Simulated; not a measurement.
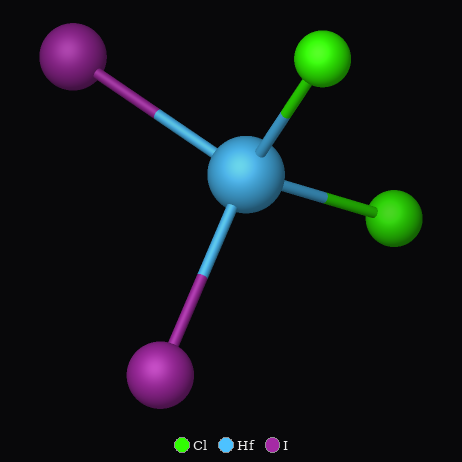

Starting geometry of the run.

Input file:

```yaml
crystal:
  periodic: [false, false, false]
  atoms:
    - {symbol: Cl, position_ang: [-0.147451, -0.647556, 2.260752]}
    - {symbol: Hf, position_ang: [0.061019, -0.064005, 0.032919]}
    - {symbol: Cl, position_ang: [1.936190, -1.089294, -0.849942]}
    - {symbol: I, position_ang: [-2.116004, -0.871284, -1.310817]}
    - {symbol: I, position_ang: [0.316248, 2.598437, -0.174310]}
basis:
  gaussian: {orbitals: def2-SVP}
hamiltonian: {xc: {name: revPBE}, dispersion: d3bj}
md: {timestep: 2 fs, n_steps: 50, ensemble: nve, temperature: 1500, initial_velocities: maxwell_boltzmann, seed: 734}
```

Command:

```sh
dft run in.yaml --threads 4 --pin off --events-out ev --progress --plain --max-ram 11315MiB
```

Output (its end):

```
mean field -42552.41790154 eV, -1563.7725148169 hartree, gradient 1.2e-5 eV, S^2 0.000000; 1 other end points of the search recorded, 0 dependent functions left out
the calculation of the forces begins
reference -42552.41797605 eV, -1563.7725175549 hartree; 48, 48 occupied and 72, 72 virtual orbitals, 1336 factors
md step    50: t =   100.00 fs  T =   450.9 K  F+E_penalty+E_count = -42552.87522720 eV  E_kin = 0.174848 eV  conserved = -42552.70037899 eV  (47 SCF iters)
Total energy: -42552.87530170 eV, -1563.7893239628 hartree
Atom 0 at    -0.673554    -0.603161     1.986702 Å, force     0.634703     0.197934     0.105136 eV/Å
Atom 1 at     0.102822     0.030903    -0.135404 Å, force    -1.294006    -0.049056     0.311267 eV/Å
Atom 2 at     1.941904    -1.198425    -0.887447 Å, force     0.092781     0.040290     0.041597 eV/Å
Atom 3 at    -2.212473    -1.190034    -1.165248 Å, force     0.710289     0.600166    -0.262680 eV/Å
Atom 4 at     0.499291     2.801786     0.003892 Å, force    -0.143767    -0.789334    -0.195320 eV/Å
Dipole moment:     0.125761     0.079368    -0.066101 e Å
```

The calculation finished and met its thresholds.

The run behind this (5 atoms in its input) took 52 s on 4 threads of Intel Xeon 6975P-C. The host was shared, and the program was a development build.
